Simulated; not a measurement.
System: CsLi4Ag2Sb, space group I-42m (No. 121), 8 atoms in the cell, a structure borrowed from another compound.

```yaml
crystal:
  lattice:
    - [-3.28472, 3.28472, 4.02505]
    - [3.28472, -3.28472, 4.02505]
    - [3.28472, 3.28472, -4.02505]
  atoms:
    - { symbol: Cs, position: [0.00000, 0.00000, 0.00000] }
    - { symbol: Ag, position: [0.75000, 0.25000, 0.50000] }
    - { symbol: Ag, position: [0.25000, 0.75000, 0.50000] }
    - { symbol: Li, position: [0.85700, 0.45900, 0.00000] }
    - { symbol: Li, position: [0.54100, 0.54100, 0.39800] }
    - { symbol: Li, position: [0.45900, 0.85700, 0.00000] }
    - { symbol: Li, position: [0.14300, 0.14300, 0.60200] }
    - { symbol: Sb, position: [0.50000, 0.50000, 0.00000] }
```

Level of theory: DFT with PBE, PAW plane waves, no spin polarisation, 7×7×7 k mesh.

Predict the main features of the band structure. The path is Γ–X–P–N–Γ–M–S–S0–Γ–X–R.

A metal: bands cross the Fermi level along this path. The last band that the electron count would fill rises to 0.15 eV above the Fermi level between X and P, leaving holes there, and the next band dips to 0.13 eV below it between M and S, holding electrons: an overlap of 0.27 eV, small enough to call it a semimetal. At X the nearest levels lie 0.26 eV below and 0.33 eV above the Fermi level.

The structure was built from a prototype or by substitution, so it need not be a known phase. The atoms aren't at rest in this cell (largest force 1.8 eV/Å), so the relaxed material can differ. The cell is at 10 GPa in this functional.

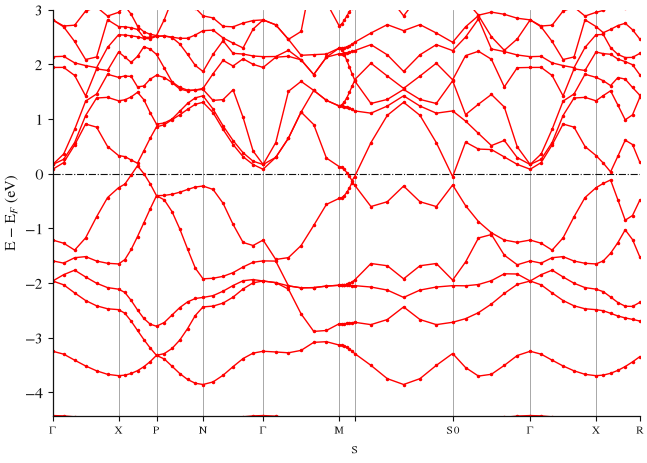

Band structure. Energies are counted from the Fermi level. The path runs straight from each named point to the next. The path has few k points, so lines between them are rough.

Timing: the run behind this (8 atoms in its input) took 79 s of wall time on one thread (processor not recorded). The program was a development build.
